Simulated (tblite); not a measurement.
# Geometry relaxation, with input and output: C3H8AsBS (part 1 of 4)

C3H8AsBS, computed with GFN2-xTB geometry optimisation, gas phase (tblite 0.8.0).

It belongs to a series of runs on one base structure; here: O replaced by S.

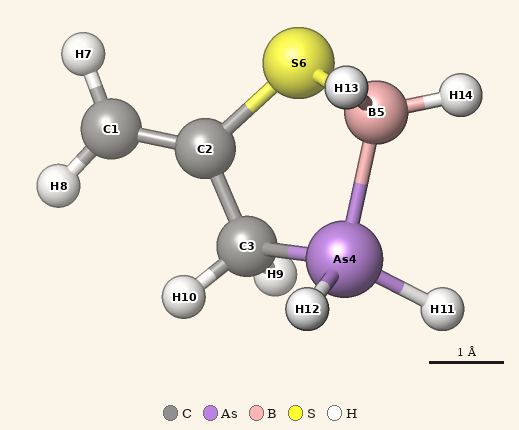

Figure 1. The structure as given in the input (ball-and-stick view, seen at a tilt; atoms are numbered from 1 in the order of the input).

Input file:
```
{"job": {"kind": "relax", "xc": "GFN2-xTB", "basis": "xTB"}, "charge": 0, "multiplicity": 1}
C      2.004600     1.437500    -0.185500
C      1.099200     0.480100     0.086200
C      0.520100    -0.401400    -0.906600
As    -1.329400    -0.824400    -0.510400
B     -1.370500    -0.338400     1.498900
S      0.454100     0.043800     1.668800
H      2.415800     2.074900     0.596000
H      2.347600     1.644400    -1.187100
H      1.108100    -1.321800    -1.121700
H      0.552000     0.172800    -1.877300
H     -1.660700    -2.357800    -0.609800
H     -2.384600     0.002100    -1.313200
H     -2.045500     0.635300     1.667100
H     -1.711500    -1.247500     2.172200
```

The first line tells a small driver script what to run in tblite; the rest is the geometry in Å.

Launched with:
```bash
OMP_NUM_THREADS=1 python <driver script> task.json out
```

Output:
```
step      E/eV     max force
  0    -470.21591    3.600
  1    -470.51582    1.525
  2    -470.68280    1.252
  3    -470.78409    0.991
  4    -470.85041    0.832
  5    -470.91838    0.673
  6    -470.96702    0.750
  7    -470.99927    0.477
  8    -471.01547    0.359
  9    -471.02720    0.342
 10    -471.04432    0.522
 11    -471.06032    0.441
 12    -471.07143    0.274
 13    -471.07952    0.201
 14    -471.08521    0.211
 15    -471.08854    0.157
 16    -471.09039    0.121
 17    -471.09162    0.101
 18    -471.09299    0.120
 19    -471.09461    0.128
 20    -471.09639    0.148
 21    -471.09840    0.136
 22    -471.10068    0.168
 23    -471.10317    0.144
 24    -471.10574    0.129
 25    -471.10843    0.157
 26    -471.11170    0.199
 27    -471.11634    0.242
 28    -471.12205    0.217
 29    -471.12756    0.214
 30    -471.13239    0.178
 31    -471.13692    0.208
 32    -471.14179    0.200
 33    -471.14623    0.267
 34    -471.15295    0.310
 35    -471.16077    0.296
 36    -471.17029    0.683
 37    -471.18892    0.449
 38    -471.20295    0.514
 39    -471.21298    0.753
 40    -471.23972    0.266
 41    -471.24849    0.305
 42    -471.25981    0.299
 43    -471.26796    0.284
 44    -471.28047    0.260
 45    -471.28913    0.306
 46    -471.30648    0.327
 47    -471.32476    0.378
 48    -471.34460    0.423
 49    -471.36427    0.396
 50    -471.38320    0.375
 51    -471.39534    0.432
 52    -471.40914    0.267
 53    -471.41597    0.184
 54    -471.42002    0.140
 55    -471.42293    0.207
 56    -471.42537    0.120
 57    -471.42801    0.097
 58    -471.42987    0.111
 59    -471.43236    0.111
 60    -471.43390    0.106
 61    -471.43551    0.112
 62    -471.43744    0.103
 63    -471.43991    0.115
 64    -471.44216    0.110
 65    -471.44404    0.100
 66    -471.44587    0.123
 67    -471.44813    0.127
 68    -471.45105    0.184
 69    -471.45465    0.210
 70    -471.45863    0.192
 71    -471.46259    0.169
 72    -471.46643    0.158
 73    -471.47035    0.154
 74    -471.47434    0.168
 75    -471.47858    0.199
 76    -471.48321    0.181
 77    -471.48789    0.198
 78    -471.49118    0.248
 79    -471.49497    0.195
 80    -471.49792    0.180
 81    -471.50082    0.141
 82    -471.50277    0.084
 83    -471.50410    0.073
 84    -471.50485    0.075
 85    -471.50540    0.069
 86    -471.50577    0.050
 87    -471.50608    0.053
 88    -471.50652    0.054
 89    -471.50716    0.064
 90    -471.50769    0.060
 91    -471.50798    0.037
 92    -471.50811    0.037
 93    -471.50822    0.027
 94    -471.50839    0.034
 95    -471.50854    0.038
 96    -471.50866    0.027
 97    -471.50874    0.023
 98    -471.50881    0.023
 99    -471.50889    0.024
100    -471.50901    0.033
101    -471.50921    0.037
102    -471.50953    0.046
103    -471.50996    0.049
104    -471.51041    0.042
105    -471.51081    0.048
106    -471.51118    0.051
107    -471.51160    0.047
108    -471.51199    0.042
109    -471.51228    0.034
110    -471.51247    0.031
111    -471.51260    0.030
112    -471.51276    0.035
113    -471.51293    0.036
114    -471.51308    0.042
115    -471.51322    0.036
116    -471.51332    0.031
117    -471.51340    0.026
118    -471.51345    0.019
119    -471.51352    0.020
120    -471.51357    0.016
121    -471.51363    0.019
122    -471.51368    0.018
123    -471.51372    0.014
124    -471.51374    0.013
125    -471.51376    0.008
```

Trajectory as extended XYZ (Å, eV, eV/Å), 57 of the 126 frames kept, from step=0 to step=125:
```
14
Properties=species:S:1:pos:R:3:forces:R:3 step=0 energy=-470.21591
C     2.0046    1.4375   -0.1855   -0.5300  -0.2570   0.7140
C     1.0992    0.4801    0.0862    0.3540   0.9600   1.0440
C     0.5201   -0.4014   -0.9066    0.0060  -0.2340  -3.5920
As   -1.3294   -0.8244   -0.5104   -1.3920  -0.3890   1.5470
B    -1.3705   -0.3384    1.4989   -0.7160   0.2600  -0.6470
S     0.4541    0.0438    1.6688    1.6420   0.4990   1.5390
H     2.4158    2.0749    0.5960   -0.2350  -0.3870  -0.2440
H     2.3476    1.6444   -1.1871   -0.0280  -0.2040   0.0250
H     1.1081   -1.3218   -1.1217   -0.2270   0.2080   0.4330
H     0.5520    0.1728   -1.8773   -0.1350  -0.5170   0.1850
H    -1.6607   -2.3578   -0.6098    0.2680   1.0230  -0.7890
H    -2.3846    0.0021   -1.3132    0.7860  -0.8600  -0.2140
H    -2.0455    0.6353    1.6671    0.0650   0.0550  -0.0350
H    -1.7115   -1.2475    2.1722    0.1430  -0.1580   0.0350
14
Properties=species:S:1:pos:R:3:forces:R:3 step=2 energy=-470.68280
C     1.9976    1.4404   -0.1711   -0.7800  -0.7150   0.0550
C     1.0898    0.4867    0.1095    0.0900   0.1250  -0.4610
C     0.5157   -0.4017   -0.9953   -0.4550  -0.0270   0.9210
As   -1.3718   -0.8358   -0.4564    0.0590   0.0900   0.3300
B    -1.3910   -0.3302    1.4801    0.1490   0.0320   0.2810
S     0.5110    0.0616    1.7226    0.4040   0.1910   0.3380
H     2.4088    2.0629    0.5908    0.0740   0.0670   0.2890
H     2.3436    1.6345   -1.1793   -0.1070  -0.1810   0.1540
H     1.1025   -1.3189   -1.1077   -0.0670  -0.0650   0.0960
H     0.5474    0.1634   -1.8907   -0.0660   0.3590  -1.1980
H    -1.6512   -2.3177   -0.6418    0.0790   0.5990  -0.6300
H    -2.3536   -0.0338   -1.3211    0.5250  -0.7420  -0.1090
H    -2.0441    0.6395    1.6660   -0.0250   0.1940   0.0090
H    -1.7054   -1.2515    2.1722    0.1180   0.0740  -0.0740
14
Properties=species:S:1:pos:R:3:forces:R:3 step=4 energy=-470.85041
C     1.9738    1.4269   -0.1626   -0.0890  -0.0390   0.0080
C     1.0743    0.4807    0.1058   -0.1320  -0.1310  -0.1110
C     0.4914   -0.3971   -1.0061   -0.2290   0.2390   0.3880
As   -1.3871   -0.8352   -0.4145    0.6020   0.2720  -0.2430
B    -1.3918   -0.3224    1.4894    0.4640   0.1790   0.6670
S     0.5588    0.0805    1.7633   -0.2750   0.0040  -0.3950
H     2.4050    2.0545    0.5980   -0.0900  -0.1530   0.1120
H     2.3343    1.6190   -1.1653   -0.1360  -0.1280   0.0720
H     1.0941   -1.3187   -1.0950   -0.2650   0.1480   0.0320
H     0.5403    0.1684   -1.9467   -0.1590  -0.2690   0.0190
H    -1.6424   -2.2679   -0.6922    0.0060   0.1180  -0.5000
H    -2.3106   -0.0909   -1.3317    0.2270  -0.4330  -0.1630
H    -2.0443    0.6516    1.6662    0.0270   0.1280   0.0550
H    -1.6963   -1.2498    2.1693    0.0520   0.0630   0.0590
14
Properties=species:S:1:pos:R:3:forces:R:3 step=7 energy=-470.99927
C     1.9485    1.4158   -0.1520    0.1060   0.0630   0.0010
C     1.0482    0.4734    0.0997    0.0570   0.3050   0.0790
C     0.4553   -0.3757   -0.9987    0.2130  -0.0410  -0.3110
As   -1.3453   -0.8128   -0.3918   -0.2280  -0.1630   0.0420
B    -1.3419   -0.2895    1.5614    0.0400   0.1110  -0.0320
S     0.5697    0.0954    1.7620   -0.1750  -0.1090   0.0020
H     2.3878    2.0249    0.6167   -0.0690  -0.0970   0.1070
H     2.3108    1.5913   -1.1490   -0.0100   0.0240  -0.1490
H     1.0516   -1.2989   -1.0782   -0.1040  -0.0210   0.0190
H     0.5118    0.1384   -1.9813   -0.1580  -0.1790   0.4130
H    -1.6294   -2.2090   -0.7982    0.1480  -0.0610  -0.2270
H    -2.2498   -0.1863   -1.3684   -0.0740   0.0840  -0.2870
H    -2.0368    0.6751    1.6753    0.1700  -0.0040   0.1280
H    -1.6813   -1.2425    2.1803    0.0830   0.0890   0.2160
14
Properties=species:S:1:pos:R:3:forces:R:3 step=9 energy=-471.02720
C     1.9518    1.4186   -0.1522    0.0430   0.0300  -0.0460
C     1.0446    0.4859    0.1000   -0.0610   0.0190  -0.0520
C     0.4586   -0.3741   -1.0009   -0.0960  -0.0720   0.3200
As   -1.3464   -0.8162   -0.3908   -0.2920  -0.0870  -0.0600
B    -1.3285   -0.2783    1.5755   -0.1480  -0.0930  -0.0970
S     0.5579    0.0907    1.7570    0.1210  -0.0270   0.0890
H     2.3814    2.0148    0.6275    0.0320   0.0270   0.1000
H     2.3058    1.5882   -1.1545    0.0280   0.0620  -0.0540
H     1.0387   -1.2978   -1.0749    0.0930  -0.1810   0.0260
H     0.4974    0.1249   -1.9668   -0.0770   0.1230  -0.1380
H    -1.6185   -2.2050   -0.8305    0.1490  -0.0920  -0.1730
H    -2.2445   -0.1973   -1.3920   -0.0110   0.0710  -0.1780
H    -2.0254    0.6799    1.6850    0.1110   0.0670   0.1070
H    -1.6735   -1.2347    2.1955    0.1090   0.1540   0.1560
14
Properties=species:S:1:pos:R:3:forces:R:3 step=11 energy=-471.06032
C     1.9578    1.4243   -0.1542   -0.1170  -0.0450   0.0060
C     1.0354    0.5053    0.0992   -0.0420  -0.2860  -0.0410
C     0.4533   -0.3782   -0.9863   -0.3080  -0.0310   0.3140
As   -1.3741   -0.8280   -0.3929   -0.0660   0.0380  -0.1960
B    -1.3232   -0.2701    1.5863   -0.0830  -0.1390  -0.0270
S     0.5559    0.0831    1.7588    0.2280   0.0530  -0.0480
H     2.3748    2.0020    0.6492    0.0890   0.0710  -0.0900
H     2.3014    1.5893   -1.1653    0.0440   0.1020   0.1540
H     1.0271   -1.3095   -1.0662    0.0730  -0.0220   0.0950
H     0.4699    0.1138   -1.9557   -0.0130   0.1230  -0.1830
H    -1.5898   -2.2062   -0.8930    0.1000  -0.1200  -0.0850
H    -2.2360   -0.2084   -1.4408    0.0470   0.0440  -0.0220
H    -2.0002    0.6933    1.7076    0.0030   0.1290   0.0190
H    -1.6530   -1.2112    2.2312    0.0450   0.0850   0.1040
14
Properties=species:S:1:pos:R:3:forces:R:3 step=13 energy=-471.07952
C     1.9531    1.4242   -0.1533   -0.1230  -0.0600   0.0430
C     1.0286    0.5045    0.0986    0.0440  -0.1770   0.0180
C     0.4340   -0.3823   -0.9710   -0.0960  -0.0060  -0.1390
As   -1.3974   -0.8354   -0.4019    0.0290  -0.0250  -0.1010
B    -1.3227   -0.2692    1.5928    0.0610   0.0370   0.0320
S     0.5681    0.0814    1.7593    0.0260  -0.0120  -0.0630
H     2.3744    1.9956    0.6570    0.0400   0.0110  -0.1790
H     2.3002    1.5953   -1.1627    0.0170   0.0920   0.1690
H     1.0203   -1.3152   -1.0534   -0.0780   0.1500   0.1090
H     0.4498    0.1096   -1.9540    0.0050  -0.0340   0.1060
H    -1.5640   -2.2107   -0.9426    0.0590  -0.0650  -0.0060
H    -2.2256   -0.2160   -1.4760    0.0160   0.0670   0.0100
H    -1.9823    0.7093    1.7232    0.0200   0.0280  -0.0700
H    -1.6369   -1.1916    2.2618   -0.0200  -0.0050   0.0720
14
Properties=species:S:1:pos:R:3:forces:R:3 step=16 energy=-471.09039
C     1.9415    1.4192   -0.1503    0.0110  -0.0030  -0.0050
C     1.0276    0.4898    0.0984   -0.0190   0.0470   0.0160
C     0.4175   -0.3844   -0.9700    0.0390   0.0270  -0.0250
As   -1.4079   -0.8427   -0.4137   -0.0190  -0.0490   0.0610
B    -1.3167   -0.2661    1.5994    0.0530   0.0240   0.0420
S     0.5744    0.0763    1.7561   -0.0430  -0.1000   0.0520
H     2.3778    1.9939    0.6463   -0.0060  -0.0070  -0.0050
H     2.3008    1.6073   -1.1484   -0.0260   0.0310  -0.0270
H     1.0105   -1.3079   -1.0380   -0.0400  -0.0260   0.0130
H     0.4407    0.1072   -1.9476    0.0160   0.0160  -0.0240
H    -1.5455   -2.2199   -0.9671    0.0230  -0.0110  -0.0020
H    -2.2201   -0.2117   -1.4928   -0.0010   0.0370   0.0120
H    -1.9706    0.7190    1.7227    0.0340  -0.0160  -0.1040
H    -1.6307   -1.1806    2.2828   -0.0210   0.0300  -0.0060
14
Properties=species:S:1:pos:R:3:forces:R:3 step=18 energy=-471.09299
C     1.9392    1.4178   -0.1499    0.0190   0.0180  -0.0100
C     1.0256    0.4892    0.0996   -0.0430   0.0260   0.0080
C     0.4156   -0.3827   -0.9713   -0.0420   0.0090   0.1120
As   -1.4113   -0.8484   -0.4128   -0.0060   0.0060  -0.0060
B    -1.3098   -0.2628    1.6056   -0.0050  -0.0380   0.0090
S     0.5723    0.0666    1.7583    0.0680  -0.0670   0.0120
H     2.3781    1.9925    0.6432    0.0070   0.0140   0.0600
H     2.2984    1.6131   -1.1463   -0.0460   0.0040  -0.0490
H     1.0037   -1.3072   -1.0324    0.0090  -0.0660  -0.0150
H     0.4390    0.1071   -1.9468    0.0220   0.0420  -0.0830
H    -1.5382   -2.2234   -0.9753    0.0130  -0.0070  -0.0120
H    -2.2183   -0.2081   -1.4970    0.0180  -0.0070   0.0590
H    -1.9643    0.7208    1.7142    0.0110   0.0310  -0.0870
H    -1.6306   -1.1750    2.2888   -0.0250   0.0350   0.0010
14
Properties=species:S:1:pos:R:3:forces:R:3 step=20 energy=-471.09639
C     1.9362    1.4169   -0.1491   -0.0070   0.0380   0.0160
C     1.0198    0.4912    0.1027    0.0050  -0.0070  -0.0090
C     0.4098   -0.3796   -0.9690   -0.0480  -0.0180   0.0620
As   -1.4177   -0.8568   -0.4112    0.0370   0.0340  -0.0600
B    -1.3000   -0.2599    1.6152   -0.0450  -0.0380  -0.0510
S     0.5761    0.0471    1.7630    0.1320  -0.0180  -0.0650
H     2.3787    1.9907    0.6430    0.0070   0.0070   0.0660
H     2.2905    1.6217   -1.1467   -0.0760  -0.0260  -0.0160
H     0.9931   -1.3101   -1.0245    0.0090   0.0050  -0.0240
H     0.4375    0.1083   -1.9497    0.0120  -0.0170   0.0350
H    -1.5255   -2.2279   -0.9905   -0.0030   0.0080  -0.0200
H    -2.2135   -0.2044   -1.4994    0.0080  -0.0380   0.0820
H    -1.9532    0.7265    1.6947    0.0140   0.0570  -0.0530
H    -1.6325   -1.1640    2.2992   -0.0460   0.0140   0.0380
14
Properties=species:S:1:pos:R:3:forces:R:3 step=22 energy=-471.10068
C     1.9313    1.4185   -0.1464   -0.0440   0.0420   0.0360
C     1.0135    0.4934    0.1063    0.0820  -0.0380  -0.0120
C     0.3998   -0.3767   -0.9631    0.0490  -0.0210  -0.0820
As   -1.4232   -0.8663   -0.4123    0.0580  -0.0120   0.0010
B    -1.2901   -0.2586    1.6234   -0.0280   0.0100  -0.0910
S     0.5907    0.0188    1.7645    0.0390   0.0080  -0.0830
H     2.3799    1.9887    0.6472   -0.0120  -0.0260   0.0140
H     2.2735    1.6315   -1.1481   -0.0870  -0.0250   0.0350
H     0.9794   -1.3130   -1.0159    0.0070   0.0800  -0.0170
H     0.4367    0.1085   -1.9499   -0.0150  -0.0710   0.1510
H    -1.5091   -2.2333   -1.0115   -0.0190   0.0360  -0.0270
H    -2.2071   -0.2019   -1.4954   -0.0450  -0.0300   0.0400
H    -1.9368    0.7378    1.6634    0.0660   0.0220  -0.0090
H    -1.6393   -1.1480    2.3156   -0.0530   0.0240   0.0440
14
Properties=species:S:1:pos:R:3:forces:R:3 step=25 energy=-471.10843
C     1.9189    1.4277   -0.1390   -0.0460  -0.0170   0.0040
C     1.0150    0.4895    0.1099    0.0340  -0.0780   0.0270
C     0.3931   -0.3752   -0.9564    0.0720  -0.0200  -0.0060
As   -1.4211   -0.8821   -0.4131    0.0070  -0.0400   0.0860
B    -1.2798   -0.2588    1.6212    0.0330   0.0050  -0.0330
S     0.6149   -0.0252    1.7560   -0.1400  -0.0130   0.0700
H     2.3809    1.9843    0.6568   -0.0230  -0.0140  -0.0270
H     2.2347    1.6442   -1.1475   -0.0230   0.0560   0.0290
H     0.9659   -1.3108   -1.0085    0.1130  -0.0300  -0.0190
H     0.4364    0.1043   -1.9367   -0.0300   0.0420  -0.0810
H    -1.4902   -2.2377   -1.0404   -0.0280   0.0310  -0.0400
H    -2.2077   -0.1995   -1.4779   -0.0730  -0.0200   0.0000
H    -1.9023    0.7570    1.6117    0.1060  -0.0100   0.0350
H    -1.6593   -1.1180    2.3415   -0.0020   0.1100  -0.0450
```

Time and hardware: the GFN2-xTB geometry optimisation behind this (14 atoms in its input) needed 0.67 s (wall time) on one thread of Arm Neoverse V2, with a peak memory of 0.18 GiB. The host was shared, so the time is rough.
